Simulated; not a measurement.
# Single-point calculation, with input and output: B32P32F (part 1 of 3)

- system: B32P32F (defect cell, 65 atoms in the cell)
- method: DFT, HSE06, PAW, plane waves (unnamed code)

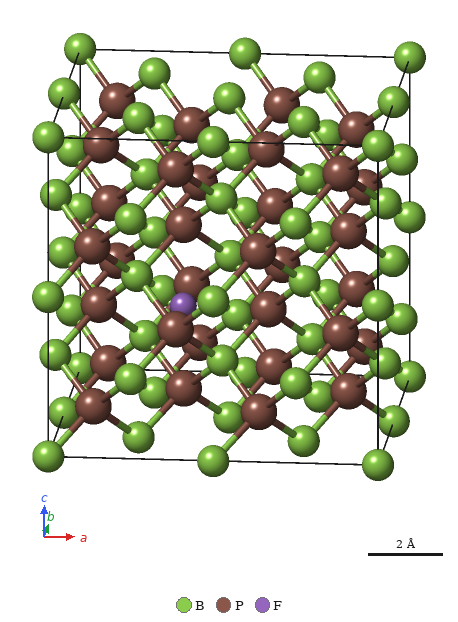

Figure 1. The structure as given in the input (ball-and-stick view of the cell of the calculation, seen at an oblique angle).

Input:
```yaml
crystal:
  lattice:
    - [9.040378, 0.000000, 0.000000]
    - [0.000000, 9.040378, 0.000000]
    - [0.000000, 0.000000, 9.040378]
  atoms:
    - { symbol: B, position: [0.000135, 0.000083, 0.000439] }
    - { symbol: B, position: [0.999606, 0.998542, 0.500245] }
    - { symbol: B, position: [0.999499, 0.499721, 0.999029] }
    - { symbol: B, position: [0.997212, 0.500149, 0.500584] }
    - { symbol: B, position: [0.500394, 0.998865, 0.999424] }
    - { symbol: B, position: [0.500597, 0.997494, 0.500619] }
    - { symbol: B, position: [0.500622, 0.500197, 0.997681] }
    - { symbol: B, position: [0.504412, 0.502568, 0.503371], spin: 0.091 }
    - { symbol: B, position: [0.249762, 0.249359, 0.998179] }
    - { symbol: B, position: [0.245229, 0.245272, 0.504563], spin: 0.091 }
    - { symbol: B, position: [0.249869, 0.750674, 0.999126] }
    - { symbol: B, position: [0.249916, 0.752411, 0.500351] }
    - { symbol: B, position: [0.750767, 0.249567, 0.999311] }
    - { symbol: B, position: [0.752940, 0.248821, 0.500587] }
    - { symbol: B, position: [0.750226, 0.749546, 0.000243] }
    - { symbol: B, position: [0.750807, 0.750297, 0.500179] }
    - { symbol: B, position: [0.249706, 0.998105, 0.249796] }
    - { symbol: B, position: [0.249928, 0.998747, 0.751121] }
    - { symbol: B, position: [0.244926, 0.504235, 0.245262], spin: 0.091 }
    - { symbol: B, position: [0.249977, 0.499854, 0.752680] }
    - { symbol: B, position: [0.750793, 0.998916, 0.250018] }
    - { symbol: B, position: [0.750207, 0.999685, 0.750045] }
    - { symbol: B, position: [0.752743, 0.500042, 0.249504] }
    - { symbol: B, position: [0.750886, 0.499698, 0.750820] }
    - { symbol: B, position: [0.997459, 0.249271, 0.249668] }
    - { symbol: B, position: [0.999315, 0.249359, 0.750865] }
    - { symbol: B, position: [0.999218, 0.750532, 0.249734] }
    - { symbol: B, position: [0.000652, 0.749439, 0.749913] }
    - { symbol: B, position: [0.504661, 0.245821, 0.246046], spin: 0.091 }
    - { symbol: B, position: [0.500887, 0.248505, 0.752997] }
    - { symbol: B, position: [0.500815, 0.752640, 0.249017] }
    - { symbol: B, position: [0.500633, 0.750116, 0.750557] }
    - { symbol: P, position: [0.124838, 0.125814, 0.125845] }
    - { symbol: P, position: [0.121696, 0.121821, 0.628214] }
    - { symbol: P, position: [0.121397, 0.628164, 0.121821] }
    - { symbol: P, position: [0.125053, 0.624688, 0.624839] }
    - { symbol: P, position: [0.627099, 0.122475, 0.122793] }
    - { symbol: P, position: [0.624278, 0.125219, 0.625041] }
    - { symbol: P, position: [0.624210, 0.624819, 0.125478] }
    - { symbol: P, position: [0.626909, 0.627178, 0.627459] }
    - { symbol: P, position: [0.374614, 0.375438, 0.119578], spin: 0.091 }
    - { symbol: P, position: [0.374316, 0.374194, 0.632556], spin: 0.091 }
    - { symbol: P, position: [0.374183, 0.875510, 0.124494] }
    - { symbol: P, position: [0.374569, 0.875159, 0.626236] }
    - { symbol: P, position: [0.874449, 0.375241, 0.124119] }
    - { symbol: P, position: [0.874657, 0.374900, 0.626337] }
    - { symbol: P, position: [0.874617, 0.875339, 0.125682] }
    - { symbol: P, position: [0.874396, 0.874796, 0.625066] }
    - { symbol: P, position: [0.374706, 0.119989, 0.375651], spin: 0.091 }
    - { symbol: P, position: [0.374339, 0.124133, 0.875695] }
    - { symbol: P, position: [0.374176, 0.632502, 0.374461], spin: 0.091 }
    - { symbol: P, position: [0.374491, 0.626033, 0.875371] }
    - { symbol: P, position: [0.874593, 0.123847, 0.375423] }
    - { symbol: P, position: [0.874645, 0.125524, 0.875458] }
    - { symbol: P, position: [0.874655, 0.626151, 0.375036] }
    - { symbol: P, position: [0.874386, 0.624909, 0.874975] }
    - { symbol: P, position: [0.117300, 0.375178, 0.375336], spin: 0.091 }
    - { symbol: P, position: [0.123822, 0.374960, 0.875367] }
    - { symbol: P, position: [0.123898, 0.875282, 0.375033] }
    - { symbol: P, position: [0.124756, 0.875352, 0.875498] }
    - { symbol: P, position: [0.631609, 0.374525, 0.375030], spin: 0.091 }
    - { symbol: P, position: [0.625310, 0.375095, 0.875286] }
    - { symbol: P, position: [0.625269, 0.875035, 0.375383] }
    - { symbol: P, position: [0.624146, 0.874932, 0.875192] }
    - { symbol: F, position: [0.372815, 0.379090, 0.377376], spin: 0.091 }
  symmetry: { detect: false }
kpoints:
  mp_grid: { grid: [1, 1, 1], shift: [0.25, 0.25, 0.25] }
hamiltonian:
  xc: hse06
magnetization:
  spin_polarized: true
scf:
  occupations: { method: fermi_dirac, width: 0.01 }
output:
  forces: true
  eigenvalues: true
  populations: true
  eigenstates: { kpoints: [[0.25, 0.25, 0.25]], e_range: [-6.0, 6.0], localisation: true }
```

Run on 8 threads of Intel Xeon, 14 GiB of memory available, shared host.

Launch command:
```bash
dft run in.yaml --threads 8 --pin off --max-ram 13300MiB --runs-dir r --events-out ev --progress --plain
```

Log:
```
Pseudopotentials: kind: paw
Functional definition: HSE06
  parameter a = 0.25
  parameter omega = 0.11/bohr
  exchange = pbe_x - a*pbe_x_sr(omega) + a*exact_x_sr(omega)
  correlation = pbe_c
Crystal: 65 atoms, lattice volume = 738.856 Å³
Basis set: ecut = 420 eV, 14411 PW (Γ), exchange–correlation on 128×128×128 points (8 copies of the dense FFT grid, shifted against one another)
Bands: 198, of which v1, the nominal top of the filled ones, is band 132 counted from 1 (131 counted from 0)
Symmetry: 1 space group operations
k-points: 1
Non-local potential: B, projectors of the file, l = 0: 2, l = 1: 2, l = 2: 1
Non-local potential: P, projectors of the file, l = 0: 2, l = 1: 2, l = 2: 2
Non-local potential: F, projectors of the file, l = 0: 2, l = 1: 2, l = 2: 1
PAW form: soft (Blöchl's): semilocal exchange-correlation on the pseudo side does not see the compensation charge
PAW frozen core: B, regenerated for the run's functional, and the local potential with it (the file was generated under x = pbe(κ = 0.804, μ = 0.2195149727645171), c = pbe(β = 0.06672455060314922))
PAW frozen core: P, regenerated for the run's functional, and the local potential with it (the file was generated under x = pbe(κ = 0.804, μ = 0.2195149727645171), c = pbe(β = 0.06672455060314922))
PAW frozen core: F, regenerated for the run's functional, and the local potential with it (the file was generated under x = pbe(κ = 0.804, μ = 0.2195149727645171), c = pbe(β = 0.06672455060314922))
PAW one-centre angular grid: B, 110 points (default); XC on 64 Gauss nodes
PAW one-centre angular grid: P, 110 points (default); XC on 64 Gauss nodes
PAW one-centre angular grid: F, 110 points (default); XC on 64 Gauss nodes
Initial density: superposition of atomic densities (chi_scale 0.1, normalization cell, long waves 10 % of neutral atoms (reshape's long-wave potential 1.10 eV rms, cloud 1.41 Å wide))
Starting moments: Σ|m| = 1.001 μB on 11 of 65 sites
Initial wavefunctions: pseudopotential atomic-orbital guess
Functional: x = pbe(κ = 0.804, μ = 0.2195149727645171), c = pbe(β = 0.06672455060314922), warm-up for x = pbe(κ = 0.804, μ = 0.2195149727645171) + 0.25 (exact − pbe) at short range (hse, ω = 0.20786987370883472 Å⁻¹), c = pbe(β = 0.06672455060314922); HSE06 as pw.x's `hse` composes it (authors' and Libxc's form: `xc: wpbeh`)
SCF iter   1: F=—  HF=-30065.715354 eV  |F-HF|=—  |Δ(HF+E_count)|=         —  Δρ=9.46e-2 (↑9.46e-2 ↓9.24e-2)  dr2=4.85e2  dr2_m=2.49e-2  M=0.167 μB ∫|m|=0.227 μB  β_m=0.30  ethr=1.00e-1  ⟨swp⟩=7.0  Hψ=1497  notcnv=0
preconditioner: auto → Kerker (q_TF=auto, 2.297 Å⁻¹)  [metal: Δε(μ)=0.006 eV  Ē_g=11.057 eV  σ=0.010 eV  W_gap=0.16  n_scr=146 (ndim 8)  ℏωp=22.2 eV  f_vac=0.000  D(μ)=51.48/eV (n_scr^D=586)]
spin=Collinear: Kerker preconditioning applied to the charge; magnetization (m = ρ↑ − ρ↓) channel mixes plain (no charge-response kernel on spin).
SCF iter   2: F=—  HF=-30014.852829 eV  |F-HF|=—  |Δ(HF+E_count)|=    5.09e1  Δρ=4.08e-2 (↑4.08e-2 ↓4.01e-2)  dr2=5.29e1  dr2_m=9.04e-3  M=0.695 μB ∫|m|=0.710 μB  β_m=0.30  ethr=1.00e-1  ⟨swp⟩=4.0  Hψ=830  notcnv=0
preconditioner: auto → none  [insulator: Δε(μ)=0.034 eV  Ē_g=10.928 eV  σ=0.010 eV  W_gap=0.69  n_scr=146 (ndim 8)  ℏωp=22.1 eV  f_vac=0.000  D(μ)=25.90/eV (n_scr^D=202)]
SCF iter   3: F=—  HF=-30002.491313 eV  |F-HF|=—  |Δ(HF+E_count)|=    1.24e1  Δρ=1.91e-2 (↑1.91e-2 ↓1.89e-2)  dr2=1.05e1  dr2_m=6.14e-3  M=0.642 μB ∫|m|=0.660 μB  β_m=0.30  ethr=2.01e-2  ⟨swp⟩=5.0  Hψ=1008  notcnv=0
SCF iter   4: F=—  HF=-30000.648901 eV  |F-HF|=—  |Δ(HF+E_count)|=    1.84e0  Δρ=1.17e-2 (↑1.08e-2 ↓1.17e-2)  dr2=5.33e0  dr2_m=4.93e-2  M=0.877 μB ∫|m|=0.895 μB  β_m=0.30  ethr=4.00e-3  ⟨swp⟩=7.0  Hψ=1020  notcnv=0
SCF iter   5: F=—  HF=-29999.831770 eV  |F-HF|=—  |Δ(HF+E_count)|=   8.17e-1  Δρ=4.78e-3 (↑4.78e-3 ↓4.54e-3)  dr2=5.83e-1  dr2_m=2.69e-3  M=0.829 μB ∫|m|=0.853 μB  β_m=0.30  ethr=2.03e-3  ⟨swp⟩=5.0  Hψ=968  notcnv=0
SCF iter   6: F=—  HF=-29999.769322 eV  |F-HF|=—  |Δ(HF+E_count)|=   6.24e-2  Δρ=2.29e-3 (↑1.83e-3 ↓2.29e-3)  dr2=8.67e-2  dr2_m=3.62e-3  M=0.813 μB ∫|m|=0.845 μB  β_m=0.30  ethr=2.22e-4  ⟨swp⟩=7.0  Hψ=990  notcnv=0  defer=2
Mixer restart at iter 6: flushing history
spin-set hold released at iteration 6 (site moments contracting): the magnetisation degrees of freedom join the quasi-Newton model from the next iteration; the mixer history was flushed
SCF iter   7: F=—  HF=-29999.766941 eV  |F-HF|=—  |Δ(HF+E_count)|=   2.38e-3  Δρ=1.25e-3 (↑1.21e-3 ↓1.25e-3)  dr2=3.10e-2  dr2_m=1.50e-3  M=0.840 μB ∫|m|=0.877 μB  β_m=0.35  ethr=3.30e-5  ⟨swp⟩=6.0  Hψ=1053  notcnv=0  defer=4
SCF iter   8: F=—  HF=-29999.769814 eV  |F-HF|=—  |Δ(HF+E_count)|=   2.87e-3  Δρ=1.08e-3 (↑7.84e-4 ↓1.08e-3)  dr2=1.81e-2  dr2_m=1.17e-3  M=0.850 μB ∫|m|=0.893 μB  β_m=0.40  ethr=1.18e-5  ⟨swp⟩=6.0  Hψ=1117  notcnv=0
SCF iter   9: F=—  HF=-29999.772119 eV  |F-HF|=—  |Δ(HF+E_count)|=   2.31e-3  Δρ=2.98e-4 (↑2.98e-4 ↓2.18e-4)  dr2=3.03e-3  dr2_m=1.38e-4  M=0.880 μB ∫|m|=0.933 μB  β_m=0.39  ethr=6.88e-6  ⟨swp⟩=5.0  Hψ=1016  notcnv=0
SCF iter  10: F=—  HF=-29999.772570 eV  |F-HF|=—  |Δ(HF+E_count)|=   4.51e-4  Δρ=2.45e-4 (↑1.39e-4 ↓2.45e-4)  dr2=2.37e-3  dr2_m=1.17e-4  M=0.886 μB ∫|m|=0.945 μB  β_m=0.32  ethr=1.15e-6  ⟨swp⟩=5.0  Hψ=1011  notcnv=0
iter 11 solved again at ethr=7.45e-8 eV; its pass at ethr=9.03e-7 eV (dr2=1.96e-4 eV) is discarded
SCF iter  11: F=—  HF=-29999.772411 eV  |F-HF|=—  |Δ(HF+E_count)|=   1.59e-4  Δρ=9.03e-5 (↑9.03e-5 ↓8.47e-5)  dr2=1.90e-4  dr2_m=3.77e-5  M=0.894 μB ∫|m|=0.955 μB  β_m=0.34  ethr=7.45e-8  ⟨swp⟩=3.0  Hψ=1353  notcnv=0
SCF iter  12: F=—  HF=-29999.772438 eV  |F-HF|=—  |Δ(HF+E_count)|=   2.70e-5  Δρ=5.87e-5 (↑5.54e-5 ↓5.87e-5)  dr2=1.45e-5  dr2_m=1.90e-5  M=0.898 μB ∫|m|=0.962 μB  β_m=0.47  ethr=7.21e-8  ⟨swp⟩=3.0  Hψ=707  notcnv=0
SCF iter  13: F=—  HF=-29999.772478 eV  |F-HF|=—  |Δ(HF+E_count)|=   3.97e-5  Δρ=3.12e-5 (↑2.83e-5 ↓3.12e-5)  dr2=1.36e-5  dr2_m=4.01e-6  M=0.906 μB ∫|m|=0.974 μB  β_m=0.42  ethr=5.52e-9  ⟨swp⟩=4.5  Hψ=945  notcnv=0
SCF iter  14: F=—  HF=-29999.772482 eV  |F-HF|=—  |Δ(HF+E_count)|=   4.07e-6  Δρ=1.45e-5 (↑1.41e-5 ↓1.45e-5)  dr2=1.28e-6  dr2_m=1.28e-6  M=0.909 μB ∫|m|=0.978 μB  β_m=0.50  ethr=5.16e-9  ⟨swp⟩=4.0  Hψ=806  notcnv=0
SCF iter  15: F=—  HF=-29999.772484 eV  |F-HF|=—  |Δ(HF+E_count)|=   2.08e-6  Δρ=9.62e-6 (↑9.62e-6 ↓8.49e-6)  dr2=2.12e-6  dr2_m=4.61e-7  M=0.911 μB ∫|m|=0.981 μB  β_m=0.47  ethr=4.88e-10  ⟨swp⟩=4.0  Hψ=936  notcnv=0
SCF iter  16: F=—  HF=-29999.772484 eV  |F-HF|=—  |Δ(HF+E_count)|=   2.88e-7  Δρ=6.65e-6 (↑6.49e-6 ↓6.65e-6)  dr2=9.34e-7  dr2_m=2.51e-7  M=0.912 μB ∫|m|=0.982 μB  β_m=0.45  ethr=4.88e-10  ⟨swp⟩=4.0  Hψ=797  notcnv=0
SCF iter  17: F=—  HF=-29999.772484 eV  |F-HF|=—  |Δ(HF+E_count)|=   2.31e-7  Δρ=5.89e-6 (↑3.25e-6 ↓5.89e-6)  dr2=6.73e-7  dr2_m=1.04e-7  M=0.912 μB ∫|m|=0.983 μB  β_m=0.37  ethr=3.55e-10  ⟨swp⟩=3.5  Hψ=729  notcnv=0
SCF iter  18: F=-29999.772484 eV  HF=-29999.772484 eV  |F-HF|=1.01e-9  |Δ(HF+E_count)|=   1.02e-8  Δρ=1.87e-6 (↑1.80e-6 ↓1.87e-6)  dr2=1.76e-8  dr2_m=1.97e-8  M=0.913 μB ∫|m|=0.984 μB  ethr=2.56e-10  ⟨swp⟩=3.5  Hψ=691  notcnv=0
SCF 1 converged in 18 iterations: F = -29999.772484 eV  dr2 = 1.76e-8
Initial density: handed on by an earlier stage of this run
Starting moments: Σ|m| = 1.001 μB on 11 of 65 sites; this step starts from the density that it was given
Initial wavefunctions: those handed on with the density
Functional: x = pbe(κ = 0.804, μ = 0.2195149727645171) + 0.25 (exact − pbe) at short range (hse, ω = 0.20786987370883472 Å⁻¹), c = pbe(β = 0.06672455060314922); HSE06 as pw.x's `hse` composes it (authors' and Libxc's form: `xc: wpbeh`)
Exchange kernel: α = 0.2500, screened, ω = 0.2079 Å⁻¹, Wigner–Seitz truncation, v(0) = 852.4845 eV·Å³, q-mesh 1×1×1, nearest image of the exchange supercell L = 9.04 Å, pair-density grid 45×45×45, without the augmentation charges, whose exchange is taken in its separable form (sized by the pseudopotential files, 64×64×64 at the most)
Frozen-core exchange: fock
preconditioner: auto → none  [insulator: Δε(μ)=0.330 eV  Ē_g=12.438 eV  σ=0.010 eV  W_gap=1.00  n_scr=146 (ndim 8)  ℏωp=22.1 eV  f_vac=0.000  D(μ)=0.00/eV (n_scr^D=0)]
hybrid outer 1: dexx = +8.944e-2 eV, tail = 3.14e-5 eV
```

The HSE06 single point behind this (65 atoms in its input) needed 3.7 min on 8 threads of Intel Xeon 6975P-C. The machine was shared with other jobs. The unnamed code was a development build.
